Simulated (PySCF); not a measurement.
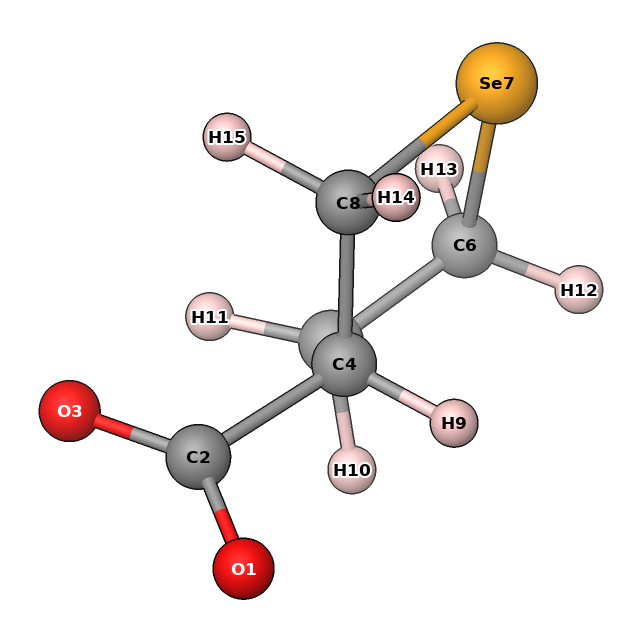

C5 lies behind C4. The molecule seen nearly along the C4–C5 bond, C4 in front. Distant atoms are faded towards the background colour. The species has charge −1 and is a spin singlet. Geometry: a frame of a GFN2-xTB molecular-dynamics simulation, not a minimum.

What is the torsion angle C8–C4–C5–C6? The sign is positive where the front bond must turn clockwise to cover the back bond.

57°, synclinal (gauche).

Run time: the PBE0/pcSseg-1 NMR shielding run behind this (15 atoms in its input) took 98 s on one thread (processor not recorded).
